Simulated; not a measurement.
# BH5NSb: two geometries relaxed

Are the two ends of the inversion of the pyramid at N1 separate minima, and which lies lower? Each is relaxed from a guess. SMILES of the start: N[BH][SbH2].

Program: an electronic-structure code. Level of theory: RKS B3LYP-D4/def2-SVP. These are calculated values, not measurements.

## Step 1: Starting point

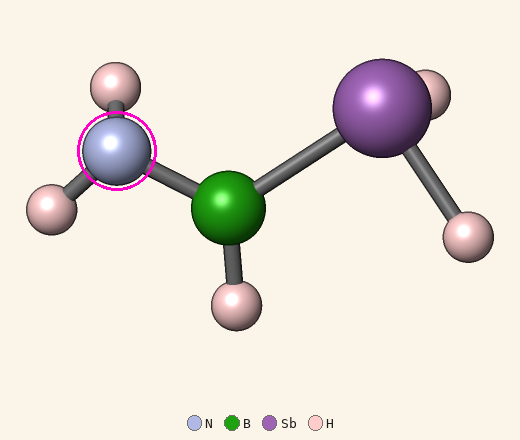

The starting structure, seen from a chosen angle (nitrogen light blue, boron green, antimony purple, hydrogen pink). Ringed: N1.

As a file:

```xyz
8

N    -0.7171    0.8891   -1.1590
B     0.1303    0.4703   -0.0354
Sb    0.9167   -1.6057   -0.0451
H    -1.5500    0.3509   -1.1406
H    -1.0608    1.9046   -0.9720
H     0.4097    1.2266    0.8458
H     2.1218   -1.2057    1.2484
H    -0.1584   -2.0870    1.2021
```

## Step 2: End point A

The input, input.yaml:

```yaml
crystal:
  periodic: [false, false, false]
  atoms:
    - { symbol: "N", position_ang: [-0.7171, 0.8891, -1.159] }
    - { symbol: B, position_ang: [0.1303, 0.4703, -0.0354] }
    - { symbol: Sb, position_ang: [0.9167, -1.6057, -0.0451] }
    - { symbol: H, position_ang: [-1.55, 0.3509, -1.1406] }
    - { symbol: H, position_ang: [-1.0608, 1.9046, -0.972] }
    - { symbol: H, position_ang: [0.4097, 1.2266, 0.8458] }
    - { symbol: H, position_ang: [2.1218, -1.2057, 1.2484] }
    - { symbol: H, position_ang: [-0.1584, -2.087, 1.2021] }
basis:
  gaussian: { orbitals: def2-SVP }
hamiltonian:
  xc: b3lyp
  dispersion: d4
relax:
  f_tol: 0.015
  max_steps: 40
```

The run is started by

```bash
$ dft run input.yaml --threads 1 --pin off --max-ram 2048MiB --backend cpu --events-out ev --progress --plain --runs-dir out
```

The program printed:

```text
Warning: RAYON_NUM_THREADS=1 ignored (pool sized by the plan → 1); use --threads N
The last accepted step is kept in <dir> (removed where the run ends without a failure and the disk answers)
Engine: dft, x86_64-unknown-linux-gnu
Functional definition: B3LYP
  parameter a0 = 0.2
  parameter ax = 0.72
  parameter ac = 0.81
  exchange = (1 - a0 - ax)*slater_x + ax*b88_x + a0*exact_x
  correlation = (1 - ac)*vwn_rpa_c + ac*lyp_c
963 factors; integrals over basis functions are off by at most 2.9e-4 eV
mean field evaluation 1: about -8780.5386 eV, gradient 4.9e1 eV
mean field evaluation 2: about -8770.4677 eV, gradient 7.9e1 eV
mean field evaluation 4: about -8785.6392 eV, gradient 3.7e0 eV
mean field evaluation 8: about -8785.7156 eV, gradient 4.6e-2 eV
mean field -8785.71561790 eV, -322.8690937857 hartree, gradient 3.1e-5 eV, S^2 0.000000; 0 other end points of the search recorded, 0 dependent functions left out
the calculation of the forces begins
reference -8785.71586279 eV, -322.8691027856 hartree; 20, 20 occupied and 59, 59 virtual orbitals, 963 factors
relax step   1: F+E_penalty+E_count = -8785.95116906 eV  Δ(F+E_penalty+E_count) = +0.000e0 eV  max|allowed force component| = 2.991e0 eV/Å  Δτ_max = 0.0000 Å  (26 SCF iters, accepted)
these checks for a lower state are left out or cut short: starts, cluster_reference, orbital_swaps, neighbouring_geometries, increment
963 factors; integrals over basis functions are off by at most 4.6e-4 eV
mean field evaluation 16: about -8785.7005 eV, gradient 1.5e1 eV
mean field -8786.13638422 eV, -322.8845566629 hartree, gradient 2.7e-5 eV, S^2 0.000000; 0 other end points of the search recorded, 0 dependent functions left out
the calculation of the forces begins
reference -8786.13663339 eV, -322.8845658199 hartree; 20, 20 occupied and 59, 59 virtual orbitals, 963 factors
relax step   2: F+E_penalty+E_count = -8786.36753529 eV  Δ(F+E_penalty+E_count) = -4.164e-1 eV  max|allowed force component| = 1.921e0 eV/Å  Δτ_max = 0.1945 Å  (29 SCF iters, accepted)
these checks for a lower state are left out or cut short: starts, cluster_reference, orbital_swaps, neighbouring_geometries, increment
963 factors; integrals over basis functions are off by at most 5.4e-4 eV
mean field -8786.30130678 eV, -322.8906174551 hartree, gradient 1.9e-5 eV, S^2 0.000000; 0 other end points of the search recorded, 0 dependent functions left out
the calculation of the forces begins
reference -8786.30155754 eV, -322.8906266704 hartree; 20, 20 occupied and 59, 59 virtual orbitals, 963 factors
relax step   3: F+E_penalty+E_count = -8786.53255577 eV  Δ(F+E_penalty+E_count) = -1.650e-1 eV  max|allowed force component| = 2.163e0 eV/Å  Δτ_max = 0.1948 Å  (28 SCF iters, accepted)
these checks for a lower state are left out or cut short: starts, cluster_reference, orbital_swaps, neighbouring_geometries, increment
963 factors; integrals over basis functions are off by at most 4.1e-4 eV
mean field evaluation 32: about -8786.5681 eV, gradient 4.3e-1 eV
mean field -8786.56938446 eV, -322.9004691283 hartree, gradient 1.9e-5 eV, S^2 0.000000; 0 other end points of the search recorded, 0 dependent functions left out
the calculation of the forces begins
reference -8786.56963495 eV, -322.9004783334 hartree; 20, 20 occupied and 59, 59 virtual orbitals, 963 factors
relax step   4: F+E_penalty+E_count = -8786.80504283 eV  Δ(F+E_penalty+E_count) = -2.725e-1 eV  max|allowed force component| = 1.117e0 eV/Å  Δτ_max = 0.1998 Å  (28 SCF iters, accepted)
these checks for a lower state are left out or cut short: starts, cluster_reference, orbital_swaps, neighbouring_geometries, increment
963 factors; integrals over basis functions are off by at most 4.0e-4 eV
mean field -8786.53252915 eV, -322.8991147207 hartree, gradient 2.2e-5 eV, S^2 0.000000; 0 other end points of the search recorded, 0 dependent functions left out
the calculation of the forces begins
reference -8786.53277888 eV, -322.8991238980 hartree; 20, 20 occupied and 59, 59 virtual orbitals, 963 factors
relax step   5: F+E_penalty+E_count = -8786.76639873 eV  Δ(F+E_penalty+E_count) = +3.864e-2 eV  max|allowed force component| = 4.534e-1 eV/Å  Δτ_max = 0.1999 Å  (27 SCF iters, rejected (line search))
these checks for a lower state are left out or cut short: starts, cluster_reference, orbital_swaps, neighbouring_geometries, increment
963 factors; integrals over basis functions are off by at most 3.7e-4 eV
mean field -8786.59482939 eV, -322.9014042123 hartree, gradient 1.3e-5 eV, S^2 0.000000; 0 other end points of the search recorded, 0 dependent functions left out
the calculation of the forces begins
reference -8786.59507956 eV, -322.9014134058 hartree; 20, 20 occupied and 59, 59 virtual orbitals, 963 factors
relax step   6: F+E_penalty+E_count = -8786.82801946 eV  Δ(F+E_penalty+E_count) = -2.298e-2 eV  max|allowed force component| = 2.986e-1 eV/Å  Δτ_max = 0.0999 Å  (28 SCF iters, accepted)
these checks for a lower state are left out or cut short: starts, cluster_reference, orbital_swaps, neighbouring_geometries, increment
963 factors; integrals over basis functions are off by at most 3.8e-4 eV
mean field -8786.60504922 eV, -322.9017797842 hartree, gradient 2.6e-5 eV, S^2 0.000000; 0 other end points of the search recorded, 0 dependent functions left out
the calculation of the forces begins
reference -8786.60529886 eV, -322.9017889580 hartree; 20, 20 occupied and 59, 59 virtual orbitals, 963 factors
relax step   7: F+E_penalty+E_count = -8786.83804591 eV  Δ(F+E_penalty+E_count) = -1.003e-2 eV  max|allowed force component| = 9.033e-2 eV/Å  Δτ_max = 0.1000 Å  (28 SCF iters, accepted)
these checks for a lower state are left out or cut short: starts, cluster_reference, orbital_swaps, neighbouring_geometries, increment
963 factors; integrals over basis functions are off by at most 3.7e-4 eV
mean field evaluation 64: about -8786.6112 eV, gradient 2.6e-5 eV
mean field -8786.61124809 eV, -322.9020075881 hartree, gradient 2.6e-5 eV, S^2 0.000000; 0 other end points of the search recorded, 0 dependent functions left out
the calculation of the forces begins
reference -8786.61149728 eV, -322.9020167460 hartree; 20, 20 occupied and 59, 59 virtual orbitals, 963 factors
relax step   8: F+E_penalty+E_count = -8786.84487803 eV  Δ(F+E_penalty+E_count) = -6.832e-3 eV  max|allowed force component| = 4.971e-2 eV/Å  Δτ_max = 0.0915 Å  (28 SCF iters, accepted)
these checks for a lower state are left out or cut short: starts, cluster_reference, orbital_swaps, neighbouring_geometries, increment
963 factors; integrals over basis functions are off by at most 3.9e-4 eV
mean field -8786.61609112 eV, -322.9021855662 hartree, gradient 8.1e-6 eV, S^2 0.000000; 0 other end points of the search recorded, 0 dependent functions left out
the calculation of the forces begins
reference -8786.61634165 eV, -322.9021947733 hartree; 20, 20 occupied and 59, 59 virtual orbitals, 963 factors
relax step   9: F+E_penalty+E_count = -8786.85020729 eV  Δ(F+E_penalty+E_count) = -5.329e-3 eV  max|allowed force component| = 2.495e-1 eV/Å  Δτ_max = 0.1211 Å  (29 SCF iters, accepted)
these checks for a lower state are left out or cut short: starts, cluster_reference, orbital_swaps, neighbouring_geometries, increment
963 factors; integrals over basis functions are off by at most 4.1e-4 eV
mean field -8786.61991101 eV, -322.9023259447 hartree, gradient 2.6e-5 eV, S^2 0.000000; 0 other end points of the search recorded, 0 dependent functions left out
the calculation of the forces begins
reference -8786.62016175 eV, -322.9023351591 hartree; 20, 20 occupied and 59, 59 virtual orbitals, 963 factors
relax step  10: F+E_penalty+E_count = -8786.85418937 eV  Δ(F+E_penalty+E_count) = -3.982e-3 eV  max|allowed force component| = 3.466e-1 eV/Å  Δτ_max = 0.0948 Å  (28 SCF iters, accepted)
these checks for a lower state are left out or cut short: starts, cluster_reference, orbital_swaps, neighbouring_geometries, increment
963 factors; integrals over basis functions are off by at most 4.1e-4 eV
mean field -8786.62591771 eV, -322.9025466871 hartree, gradient 2.6e-5 eV, S^2 0.000000; 0 other end points of the search recorded, 0 dependent functions left out
the calculation of the forces begins
reference -8786.62616805 eV, -322.9025558869 hartree; 20, 20 occupied and 59, 59 virtual orbitals, 963 factors
relax step  11: F+E_penalty+E_count = -8786.86000033 eV  Δ(F+E_penalty+E_count) = -5.811e-3 eV  max|allowed force component| = 3.263e-1 eV/Å  Δτ_max = 0.0646 Å  (28 SCF iters, accepted)
these checks for a lower state are left out or cut short: starts, cluster_reference, orbital_swaps, neighbouring_geometries, increment
964 factors; integrals over basis functions are off by at most 4.4e-4 eV
mean field -8786.62956779 eV, -322.9026808247 hartree, gradient 1.7e-5 eV, S^2 0.000000; 0 other end points of the search recorded, 0 dependent functions left out
the calculation of the forces begins
reference -8786.62981691 eV, -322.9026899799 hartree; 20, 20 occupied and 59, 59 virtual orbitals, 964 factors
relax step  12: F+E_penalty+E_count = -8786.86335160 eV  Δ(F+E_penalty+E_count) = -3.351e-3 eV  max|allowed force component| = 3.672e-1 eV/Å  Δτ_max = 0.1968 Å  (27 SCF iters, accepted)
these checks for a lower state are left out or cut short: starts, cluster_reference, orbital_swaps, neighbouring_geometries, increment
964 factors; integrals over basis functions are off by at most 4.2e-4 eV
```

## Step 3: The output, continued: end point A relaxed

The log, continued:

```text
mean field evaluation 96: about -8786.6513 eV, gradient 3.9e-4 eV
mean field -8786.65130110 eV, -322.9034795094 hartree, gradient 2.0e-5 eV, S^2 0.000000; 0 other end points of the search recorded, 0 dependent functions left out
the calculation of the forces begins
reference -8786.65154790 eV, -322.9034885791 hartree; 20, 20 occupied and 59, 59 virtual orbitals, 964 factors
relax step  13: F+E_penalty+E_count = -8786.88712073 eV  Δ(F+E_penalty+E_count) = -2.377e-2 eV  max|allowed force component| = 8.426e-2 eV/Å  Δτ_max = 0.2000 Å  (28 SCF iters, accepted)
these checks for a lower state are left out or cut short: starts, cluster_reference, orbital_swaps, neighbouring_geometries, increment
964 factors; integrals over basis functions are off by at most 4.2e-4 eV
mean field -8786.65121981 eV, -322.9034765220 hartree, gradient 7.4e-6 eV, S^2 0.000000; 0 other end points of the search recorded, 0 dependent functions left out
the calculation of the forces begins
reference -8786.65146829 eV, -322.9034856532 hartree; 20, 20 occupied and 59, 59 virtual orbitals, 964 factors
relax step  14: F+E_penalty+E_count = -8786.88641340 eV  Δ(F+E_penalty+E_count) = +7.073e-4 eV  max|allowed force component| = 9.858e-2 eV/Å  Δτ_max = 0.1178 Å  (29 SCF iters, rejected (line search))
these checks for a lower state are left out or cut short: starts, cluster_reference, orbital_swaps, neighbouring_geometries, increment
964 factors; integrals over basis functions are off by at most 4.2e-4 eV
mean field -8786.65404668 eV, -322.9035804074 hartree, gradient 2.5e-5 eV, S^2 0.000000; 0 other end points of the search recorded, 0 dependent functions left out
the calculation of the forces begins
reference -8786.65429420 eV, -322.9035895035 hartree; 20, 20 occupied and 59, 59 virtual orbitals, 964 factors
relax step  15: F+E_penalty+E_count = -8786.88960892 eV  Δ(F+E_penalty+E_count) = -2.488e-3 eV  max|allowed force component| = 4.884e-2 eV/Å  Δτ_max = 0.0569 Å  (28 SCF iters, accepted)
these checks for a lower state are left out or cut short: starts, cluster_reference, orbital_swaps, neighbouring_geometries, increment
964 factors; integrals over basis functions are off by at most 4.3e-4 eV
mean field -8786.65474548 eV, -322.9036060878 hartree, gradient 2.5e-5 eV, S^2 0.000000; 0 other end points of the search recorded, 0 dependent functions left out
the calculation of the forces begins
reference -8786.65499343 eV, -322.9036151999 hartree; 20, 20 occupied and 59, 59 virtual orbitals, 964 factors
relax step  16: F+E_penalty+E_count = -8786.89056626 eV  Δ(F+E_penalty+E_count) = -9.573e-4 eV  max|allowed force component| = 9.128e-2 eV/Å  Δτ_max = 0.0955 Å  (28 SCF iters, accepted)
these checks for a lower state are left out or cut short: starts, cluster_reference, orbital_swaps, neighbouring_geometries, increment
964 factors; integrals over basis functions are off by at most 4.3e-4 eV
mean field -8786.65572025 eV, -322.9036419102 hartree, gradient 2.4e-5 eV, S^2 0.000000; 0 other end points of the search recorded, 0 dependent functions left out
the calculation of the forces begins
reference -8786.65596841 eV, -322.9036510297 hartree; 20, 20 occupied and 59, 59 virtual orbitals, 964 factors
relax step  17: F+E_penalty+E_count = -8786.89137253 eV  Δ(F+E_penalty+E_count) = -8.063e-4 eV  max|allowed force component| = 5.109e-2 eV/Å  Δτ_max = 0.0199 Å  (29 SCF iters, accepted)
these checks for a lower state are left out or cut short: starts, cluster_reference, orbital_swaps, neighbouring_geometries, increment
964 factors; integrals over basis functions are off by at most 4.2e-4 eV
mean field evaluation 128: about -8786.6293 eV, gradient 2.3e-1 eV
mean field -8786.65576931 eV, -322.9036437131 hartree, gradient 1.4e-5 eV, S^2 0.000000; 0 other end points of the search recorded, 0 dependent functions left out
the calculation of the forces begins
reference -8786.65601745 eV, -322.9036528320 hartree; 20, 20 occupied and 59, 59 virtual orbitals, 964 factors
relax step  18: F+E_penalty+E_count = -8786.89140663 eV  Δ(F+E_penalty+E_count) = -3.410e-5 eV  max|allowed force component| = 2.155e-2 eV/Å  Δτ_max = 0.0043 Å  (22 SCF iters, accepted)
these checks for a lower state are left out or cut short: starts, cluster_reference, orbital_swaps, neighbouring_geometries, increment
964 factors; integrals over basis functions are off by at most 4.2e-4 eV
mean field -8786.65578001 eV, -322.9036441060 hartree, gradient 9.3e-6 eV, S^2 0.000000; 0 other end points of the search recorded, 0 dependent functions left out
the calculation of the forces begins
reference -8786.65602816 eV, -322.9036532255 hartree; 20, 20 occupied and 59, 59 virtual orbitals, 964 factors
relax step  19: F+E_penalty+E_count = -8786.89142967 eV  Δ(F+E_penalty+E_count) = -2.304e-5 eV  max|allowed force component| = 2.659e-2 eV/Å  Δτ_max = 0.0037 Å  (22 SCF iters, accepted)
these checks for a lower state are left out or cut short: starts, cluster_reference, orbital_swaps, neighbouring_geometries, increment
964 factors; integrals over basis functions are off by at most 4.2e-4 eV
mean field -8786.65575726 eV, -322.9036432701 hartree, gradient 1.7e-5 eV, S^2 0.000000; 0 other end points of the search recorded, 0 dependent functions left out
the calculation of the forces begins
reference -8786.65600543 eV, -322.9036523902 hartree; 20, 20 occupied and 59, 59 virtual orbitals, 964 factors
relax step  20: F+E_penalty+E_count = -8786.89143403 eV  Δ(F+E_penalty+E_count) = -4.359e-6 eV  max|allowed force component| = 1.741e-2 eV/Å  Δτ_max = 0.0059 Å  (22 SCF iters, accepted)
these checks for a lower state are left out or cut short: starts, cluster_reference, orbital_swaps, neighbouring_geometries, increment
964 factors; integrals over basis functions are off by at most 4.2e-4 eV
mean field -8786.65576373 eV, -322.9036435079 hartree, gradient 8.1e-5 eV, S^2 0.000000; 0 other end points of the search recorded, 0 dependent functions left out
the calculation of the forces begins
reference -8786.65601188 eV, -322.9036526274 hartree; 20, 20 occupied and 59, 59 virtual orbitals, 964 factors
relax step  21: F+E_penalty+E_count = -8786.89144475 eV  Δ(F+E_penalty+E_count) = -1.071e-5 eV  max|allowed force component| = 9.502e-3 eV/Å  Δτ_max = 0.0027 Å  (19 SCF iters, accepted)
964 factors; integrals over basis functions are off by at most 4.2e-4 eV
mean field evaluation 160: about -8786.6558 eV, gradient 1.6e-2 eV
mean field -8786.65576373 eV, -322.9036435079 hartree, gradient 8.1e-5 eV, S^2 0.000000; 1 other end points of the search recorded, 0 dependent functions left out
the calculation of the forces begins
reference -8786.65601188 eV, -322.9036526274 hartree; 20, 20 occupied and 59, 59 virtual orbitals, 964 factors
Total energy: -8786.89169290 eV, -322.9123137450 hartree
Atom 0 at    -0.913226     0.821177    -0.603938 Å, force     0.009502    -0.000171     0.003557 eV/Å
Atom 1 at     0.386423     0.624153    -0.159512 Å, force    -0.009043     0.001346    -0.002080 eV/Å
Atom 2 at     1.263431    -1.456037     0.112467 Å, force     0.000555    -0.001092     0.000881 eV/Å
Atom 3 at    -1.575866     0.071058    -0.767649 Å, force     0.001216     0.000178    -0.000556 eV/Å
Atom 4 at    -1.301929     1.744192    -0.772767 Å, force    -0.000040     0.000110     0.000319 eV/Å
Atom 5 at     1.094153     1.585230     0.027250 Å, force    -0.002375    -0.000807    -0.001541 eV/Å
Atom 6 at     1.421384    -1.236687     1.814416 Å, force     0.001175     0.000276     0.000383 eV/Å
Atom 7 at    -0.282169    -2.209987     0.293933 Å, force    -0.000990     0.000159    -0.000962 eV/Å
Dipole moment:    -0.452508     0.283132    -0.210112 e Å
```

Wall time 71 s (1 thread of Intel Xeon at 2.70GHz, shared host); peak memory 0.17 GiB.

Step by step:

```
step  energy from step 1 (eV)  largest force component (eV/Å)
   1                   0.0000                          2.9909
   2                  -0.4164                          1.9212
   3                  -0.5814                          2.1635
   4                  -0.8539                          1.1172
  5x                  -0.8152                          0.4534
   6                  -0.8769                          0.2986
   7                  -0.8869                          0.0903
   8                  -0.8937                          0.0497
   9                  -0.8990                          0.2495
  10                  -0.9030                          0.3466
  11                  -0.9088                          0.3263
  12                  -0.9122                          0.3672
  13                  -0.9360                          0.0843
 14x                  -0.9352                          0.0986
  15                  -0.9384                          0.0488
  16                  -0.9394                          0.0913
  17                  -0.9402                          0.0511
  18                  -0.9402                          0.0215
  19                  -0.9403                          0.0266
  20                  -0.9403                          0.0174
  21                  -0.9403                          0.0095
```

Step 1 is the start. 2 steps were tried and not accepted (marked x).

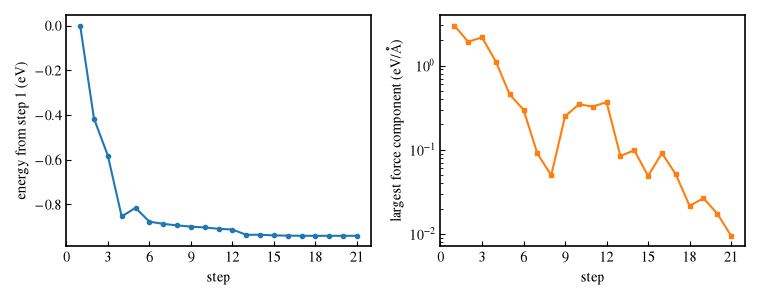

Energy and largest force along the relaxation.

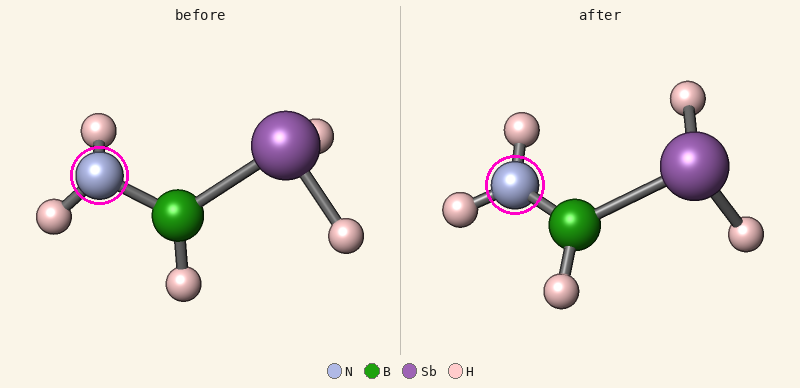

The structure before (left) and after (right), drawn at the same scale.

After: Bond lengths: N1–B2 1.388 Å, B2–Sb3 2.274 Å, N1–H4 1.014 Å, N1–H5 1.016 Å, B2–H6 1.208 Å, Sb3–H7 1.723 Å, Sb3–H8 1.729 Å. Angles: N1–B2–Sb3 122.0°, N1–B2–H6 119.0°, Sb3–B2–H6 118.9°, B2–N1–H4 124.0°, B2–N1–H5 122.7°, H4–N1–H5 113.3°, B2–Sb3–H7 92.1°, B2–Sb3–H8 93.8°, H7–Sb3–H8 91.9°.

[end of part 1 of 2]
